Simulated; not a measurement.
## Run report: Zr2N, single-point calculation

The run: single-point calculation of Zr2N (slab, 6 atoms in the cell). Method and program: DFT PBE+D3(BJ), scalar-relativistic, plane waves, PAW, PAW set soft_1, no spin polarisation.

Figures and captions count atoms from 1; the log counts them from 0 in places.

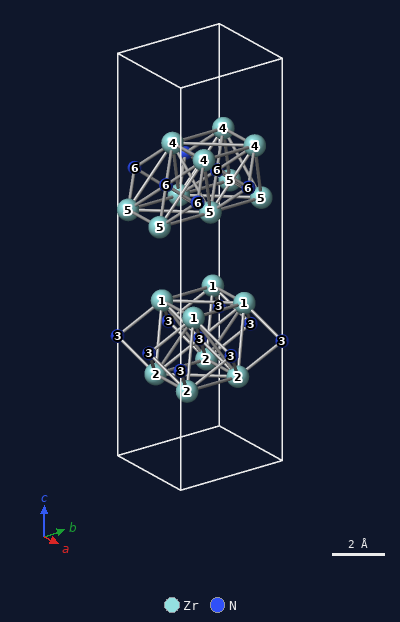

Fig. 1: The structure (ball-and-stick view of the 2 × 2 repeat of the cell, with the vacuum cut short, seen slightly off an axis; atoms are numbered from 1 in the order of the input).

The input:
```yaml
crystal:
  lattice:
    - [3.2174033418, 0.0, 0.0]
    - [-1.6087016709, 2.7863530283, 0.0]
    - [0.0, 0.0, 22.4910054321]
  atoms:
    - { symbol: Zr, position: [0.3333333333, 0.6666666667, 0.311035571] }
    - { symbol: Zr, position: [0.6666666667, 0.3333333333, 0.2000799837] }
    - { symbol: "N", position: [0.0, 0.0, 0.2555577773] }
    - { symbol: Zr, position: [0.6666666667, 0.6666666667, 0.5998400326] }
    - { symbol: Zr, position: [0.3333333333, 1.0, 0.4888844454] }
    - { symbol: "N", position: [1.0, 1.3333333333, 0.544362239] }
basis:
  ecutwfc: 420
kpoints:
  mp_grid: { grid: [12, 12, 1] }
hamiltonian:
  xc: pbe
  pseudopotentials: { kind: paw, paw: { folder: soft_1 } }
  dispersion: d3bj
scf:
  occupations: { method: gaussian, width: 0.1 }
output:
  forces: true
  eigenvalues: true
efield:
  axis: 3
  dipole_correction: true
  ramp_width: 0.04
```

Machine: 1 thread of Arm Neoverse N1, 98 GiB of memory available, shared host.

Run as:
```bash
dft run input.yaml --threads 1 --pin off --max-ram 3072MiB --backend cpu --events-out ev --progress --plain --runs-dir out
```

Log:
```
Engine: dft, aarch64-unknown-linux-gnu
Pseudopotentials: kind: paw
Pseudopotential: Zr, paw, valence charge 12, recommended cutoff 420 eV (normal), [file]
Pseudopotential: N, paw, valence charge 5, recommended cutoff 420 eV (normal), [file]
Functional definition: PBE
  parameter kappa = 0.804
  parameter beta = 0.06672455060314922
  exchange = pbe_x(kappa = kappa, mu = beta*pi^2/3)
  correlation = pbe_c(beta = beta)
Crystal: 6 atoms, lattice volume = 201.628 Å³
Basis set: ecut = 420 eV, 3987 PW (Γ), exchange–correlation on 48×48×320 points (8 copies of the dense FFT grid, shifted against one another)
Bands: 35, of which v1, the nominal top of the filled ones, is band 29 counted from 1 (28 counted from 0)
Symmetry: 1 space group operations
k-points: 74 of 144 (time reversal used)
Non-local potential: Zr, projectors of the file, l = 0: 3, l = 1: 2, l = 2: 2, l = 3: 1
Non-local potential: N, projectors of the file, l = 0: 2, l = 1: 2, l = 2: 1
PAW form: soft (Blöchl's): semilocal exchange-correlation on the pseudo side does not see the compensation charge
PAW one-centre angular grid: Zr, 590 points (default); XC on 64 Gauss nodes
PAW one-centre angular grid: N, 110 points (default); XC on 64 Gauss nodes
Initial density: superposition of atomic densities (neutral atoms: chi_scale 0, normalization atom)
Initial wavefunctions: pseudopotential atomic-orbital guess
Functional: x = pbe(κ = 0.804, μ = 0.2195149727645171), c = pbe(β = 0.06672455060314922)
SCF iter   1: F=—  HF=-17516.306656 eV  |F-HF|=—  |Δ(HF+E_count)|=         —  Δρ=8.39e-2  dr2=3.88e1  ethr=3.10e-3  p=-0.000 e·Å  D=-7.19e-8 V/Å  ΔV_dip=0.00 eV  dr2_dipole=6.99e-7  V_vac-E_F(+/−)=7.10/7.10 eV  ⟨swp⟩=7.0  Hψ=12367  notcnv=0
efield: sawtooth ramp at fractional position 0.8800 (placed from the atoms, in the widest stretch of the axis that holds none; the zero of the levels goes with the place), width 0.0400; the density the first Hamiltonian is built on has a dipole p = -0.000 e·Å; the dipole correction subtracts the counter field D = -7.19e-8 V/Å, which shifts the + side's vacuum level by +0.00 eV against the − side's; the planar-averaged density in the ramp window peaks in size at 2.3e-6 e/Å³
preconditioner: auto → LDOS  [metal: Δε(μ)=0.009 eV  Ē_g=6.172 eV  σ=0.100 eV  W_gap=0.05  n_scr=14 (ndim 8)  ℏωp=12.3 eV  f_vac=0.400  D(μ)=9.70/eV (n_scr^D=98)  β→1.0]
SCF iter   2: F=—  HF=-17509.250578 eV  |F-HF|=—  |Δ(HF+E_count)|=    7.06e0  Δρ=2.79e-2  dr2=1.63e0  ethr=3.10e-3  p=0.000 e·Å  D=2.95e-4 V/Å  ΔV_dip=-0.01 eV  dr2_dipole=4.86e-5  V_vac-E_F(+/−)=5.09/5.10 eV  ⟨swp⟩=4.9  Hψ=7107  notcnv=0  defer=45
SCF iter   3: F=—  HF=-17509.289784 eV  |F-HF|=—  |Δ(HF+E_count)|=   3.92e-2  Δρ=1.18e-2  dr2=3.82e-1  ethr=2.81e-3  p=0.000 e·Å  D=1.01e-4 V/Å  ΔV_dip=-0.00 eV  dr2_dipole=2.76e-7  V_vac-E_F(+/−)=4.69/4.70 eV  ⟨swp⟩=3.0  Hψ=5340  notcnv=0  defer=49
SCF iter   4: F=—  HF=-17509.195923 eV  |F-HF|=—  |Δ(HF+E_count)|=   9.39e-2  Δρ=4.80e-3  dr2=8.89e-2  ethr=6.59e-4  p=0.000 e·Å  D=8.98e-5 V/Å  ΔV_dip=-0.00 eV  dr2_dipole=1.47e-6  V_vac-E_F(+/−)=4.54/4.55 eV  ⟨swp⟩=3.4  Hψ=5519  notcnv=0  defer=50
SCF iter   5: F=—  HF=-17509.187718 eV  |F-HF|=—  |Δ(HF+E_count)|=   8.21e-3  Δρ=1.39e-3  dr2=1.57e-2  ethr=1.53e-4  p=0.000 e·Å  D=4.73e-5 V/Å  ΔV_dip=-0.00 eV  dr2_dipole=1.53e-8  V_vac-E_F(+/−)=4.53/4.53 eV  ⟨swp⟩=2.9  Hψ=5164  notcnv=0  defer=48
SCF iter   6: F=—  HF=-17509.187427 eV  |F-HF|=—  |Δ(HF+E_count)|=   2.91e-4  Δρ=2.72e-4  dr2=1.93e-4  ethr=2.70e-5  p=0.000 e·Å  D=1.62e-5 V/Å  ΔV_dip=-0.00 eV  dr2_dipole=2.98e-10  V_vac-E_F(+/−)=4.51/4.51 eV  ⟨swp⟩=1.2  Hψ=2710  notcnv=0  defer=48
SCF iter   7: F=—  HF=-17509.187541 eV  |F-HF|=—  |Δ(HF+E_count)|=   1.14e-4  Δρ=1.32e-4  dr2=5.67e-5  ethr=3.32e-7  p=0.000 e·Å  D=8.34e-6 V/Å  ΔV_dip=-0.00 eV  dr2_dipole=1.06e-8  V_vac-E_F(+/−)=4.49/4.49 eV  ⟨swp⟩=2.6  Hψ=4873  notcnv=0  defer=46
SCF iter   8: F=—  HF=-17509.187431 eV  |F-HF|=—  |Δ(HF+E_count)|=   1.10e-4  Δρ=5.99e-5  dr2=2.11e-5  ethr=9.78e-8  p=0.000 e·Å  D=2.43e-6 V/Å  ΔV_dip=-0.00 eV  dr2_dipole=8.04e-10  V_vac-E_F(+/−)=4.48/4.48 eV  ⟨swp⟩=2.7  Hψ=5347  notcnv=0  defer=46
SCF iter   9: F=—  HF=-17509.187430 eV  |F-HF|=—  |Δ(HF+E_count)|=   1.03e-6  Δρ=1.97e-5  dr2=1.75e-6  ethr=3.64e-8  p=0.000 e·Å  D=1.24e-6 V/Å  ΔV_dip=-0.00 eV  dr2_dipole=4.73e-10  V_vac-E_F(+/−)=4.48/4.48 eV  ⟨swp⟩=2.2  Hψ=3872  notcnv=0  defer=46
SCF iter  10: F=-17509.187430 eV  HF=-17509.187430 eV  |F-HF|=5.17e-8  |Δ(HF+E_count)|=   1.26e-7  Δρ=4.73e-6  dr2=8.82e-8  ethr=1.72e-10  p=-0.000 e·Å  D=-8.53e-8 V/Å  ΔV_dip=0.00 eV  dr2_dipole=7.63e-10  V_vac-E_F(+/−)=4.48/4.48 eV  ⟨swp⟩=13.2  Hψ=16617  notcnv=0
WARN: efield: at this solve's end the planar-averaged density reaches 1.21e-5 e/Å³ inside the ramp window [0.8355, 0.9644] (bound 1e-5 e/Å³); the window's nearer edge stands 5.30 Å from this solve's nearest atom along the axis. Its work functions, free energy, forces, stress, dipole, levels and responses can be off, and this figure does not tell by how much. A short vacuum, a low `basis.ecutwfc` or `basis.ecutrho_ratio` and negative occupations (`scf.occupations.method`) can put density there. See the manual's quickstart, § The vacuum guard
SCF 1 converged in 10 iterations: F = -17509.187430 eV  dr2 = 8.82e-8
  greatest PAW one-centre occupation: 0.997 electrons in one spin orbital (limit 2), on the Zr atom at site 1 (counted from 0), in its partial waves of l = 0
```

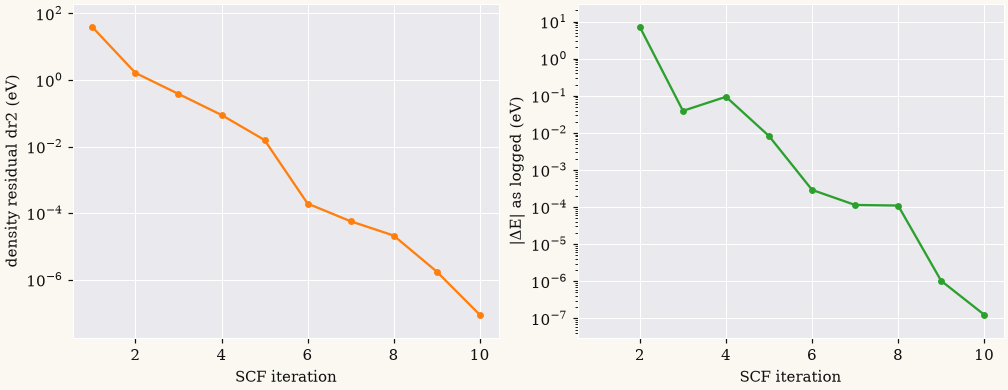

Fig. 2: Convergence of the self-consistent field: density residual dr2 and size of the energy change against the SCF iteration. The residual falls at every step.

```
SCF converged after 10 iterations
Free energy (F): -17509.187430 eV
Harris-Foulkes:  -17509.187430 eV  (|F-HF|=5.17e-8)
Internal energy: -17509.146526 eV  (E = F + TS)
E sigma→0 (E₀):  -17509.166978 eV
Entropy (-TS):   -0.040904 eV (-6.817 meV/atom)
Fermi energy:    5.212884 eV
Dipole field:    D = -0.000037 V/Å  (p = -0.000041 e·Å, saw-weighted, corrected)
Work function:   Φ+ = 4.4762 eV   Φ− = 4.4754 eV
Levels:          The Fermi level and band energies are counted from a zero that moves with the ramp; work functions are not
Vacuum region:   at the solve's end the planar-averaged density reaches 1.21e-5 e/Å³ inside the ramp window [0.8355, 0.9644] (bound 1e-5 e/Å³)
--- Per-component energies (eV) ---
  E_band       = -879.676302
  E_kinetic    = 1524.893218
  E_local      = -31636.828644  (includes V_loc(G=0)·N_el)
  E_nonlocal   = 367.453729
  E_hartree    = 15082.529680
  E_xc         = -738.638743
  E_vxc        = -883.309111  (∫ρ·V_xc dr)
  E_paw        = -12110.890324  (= ΣΔE_a)
  E_vpaw       = -416.900586  (= ΣTr[D̂ρ^β])
  E_aug_tail   = 0.001609  (compensation charges beyond the density's cutoff)
  E_efield     = 0.000000  (sawtooth field / dipole correction)
  E_vefield    = 0.000000  (∫n·V_field dr)
  E_ewald      = 10004.238548
  E_disp       = -1.905599  (pairwise vdW)
  E_smearing   = -0.040904  (= −TS)
  E_closure    = 0.000000  (closes the sum)
  Σ components = -17509.187430   (vs F -17509.187430, Δ=0.00e0)
--- Forces (eV/Å), atoms counted from 1 ---
  atom   1  Zr     0.00867054    -0.01604790     1.17026045
  atom   2  Zr    -0.01267131    -0.01433588    -0.05179170
  atom   3  N      0.01442801     0.01239202    -0.01704577
  atom   4  Zr    -0.01875143    -0.00380574     0.05184005
  atom   5  Zr    -0.00956217     0.01553277    -1.17030106
  atom   6  N      0.01794737     0.00629958     0.01706564
  max |Σ_I F_I| component: 6.10e-5 eV/Å
--- Band table (eV; the first three rows and the last of 74) ---
  k-point 0: bands = ["-44.0232", "-44.0225", "-43.8947", "-43.8944", "-22.6440", "-22.6345", "-21.8273", "-21.8163", "-21.6741", "-21.6735", "-21.6589", "-21.6584", "-21.5635", "-21.5635", "-21.5627", "-21.5625", "-10.1212", "-10.1148", "-1.3743", "-1.3382", "0.2231", "0.2241", "0.2243", "0.2253", "2.7163", "3.7039", "4.1259", "5.0272", "5.0930", "5.6781", "5.6810", "5.6883", "5.6911", "6.7902", "6.9497"]
  k-point 1: bands = ["-44.0151", "-44.0145", "-43.8898", "-43.8896", "-22.6287", "-22.6197", "-21.8424", "-21.8321", "-21.7108", "-21.7096", "-21.6867", "-21.6864", "-21.6128", "-21.6122", "-21.5698", "-21.5697", "-10.0900", "-10.0845", "-1.2249", "-1.1914", "0.0499", "0.0707", "0.2461", "0.2467", "2.8966", "3.8808", "4.1540", "5.0349", "5.1368", "5.2230", "5.2598", "5.8288", "5.8356", "6.4419", "6.8203"]
  k-point 2: bands = ["-43.9930", "-43.9924", "-43.8768", "-43.8766", "-22.5897", "-22.5822", "-21.9408", "-21.9348", "-21.7853", "-21.7815", "-21.7373", "-21.7358", "-21.7320", "-21.7288", "-21.5900", "-21.5899", "-10.0175", "-10.0141", "-0.8610", "-0.8319", "-0.2673", "-0.2274", "0.2924", "0.2931", "3.2104", "4.0999", "4.1761", "4.5162", "4.5336", "5.0900", "5.4799", "6.2245", "6.2376", "6.2581", "6.6202"]
  k-point 73: bands = ["-43.8950", "-43.8945", "-43.8287", "-43.8286", "-22.6610", "-22.6591", "-22.4611", "-22.4576", "-22.0356", "-22.0311", "-21.9094", "-21.9089", "-21.8549", "-21.8497", "-21.6868", "-21.6865", "-9.8998", "-9.8991", "-1.0656", "-1.0495", "0.1582", "0.1628", "0.2962", "0.2989", "2.7178", "2.7441", "5.0411", "5.4748", "5.5683", "5.6290", "6.7574", "6.7940", "7.4099", "7.6080", "7.7456"]
```

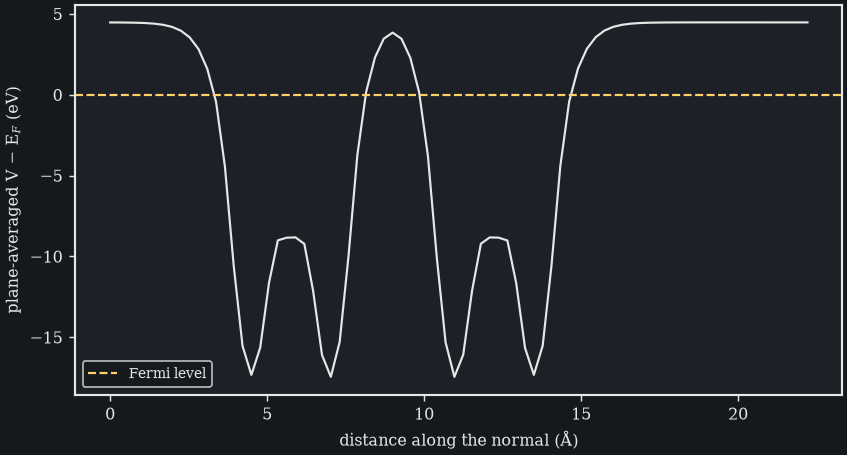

Fig. 3: Plane average of the electrostatic potential energy of an electron across the cell, from the Fermi level. The vacuum level lies 4.48 eV above the Fermi level.

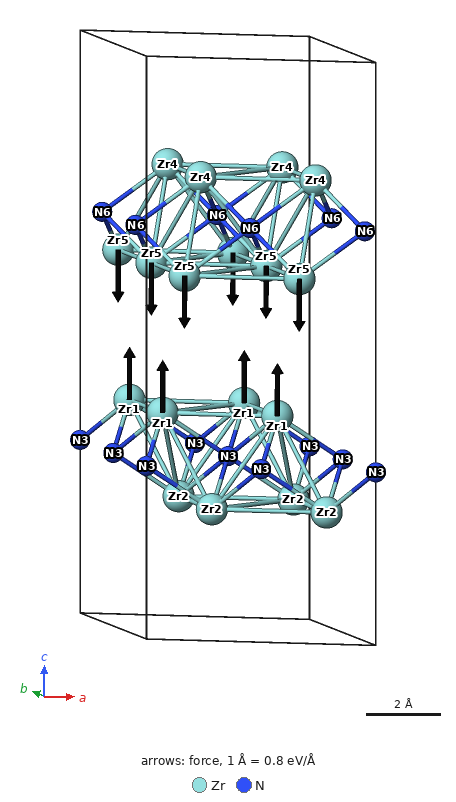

Fig. 4: Forces on the atoms as black arrows (ball-and-stick view of the 2 × 2 repeat of the cell, with the vacuum cut short, seen slightly off an axis; atoms are numbered from 1 in the order of the input); the smallest are left out. The largest act on Zr1, Zr5 (1.17 eV/Å). The geometry is not a stationary point of this energy.

Results in brief:

```json
{"quantity": "outcome", "value": "converged"}
{"quantity": "electrons treated", "value": "58"}
{"quantity": "free energy", "value": "−17509.1874 eV"}
{"quantity": "work function, top face", "value": "4.48 eV"}
{"quantity": "work function, bottom face", "value": "4.48 eV"}
{"quantity": "Fermi energy", "value": "5.213 eV"}
{"quantity": "gap on the k-point mesh", "value": "none (metallic)"}
{"quantity": "work function (upper face)", "value": "4.48 eV"}
{"quantity": "largest force (length of the vector)", "value": "1.170 eV/Å"}
{"quantity": "wall time", "value": "96 s"}
{"quantity": "peak memory", "value": "0.61 GiB"}
```

Remarks:

The program warns: the density in the vacuum is higher than it should be, so vacuum levels may be off.
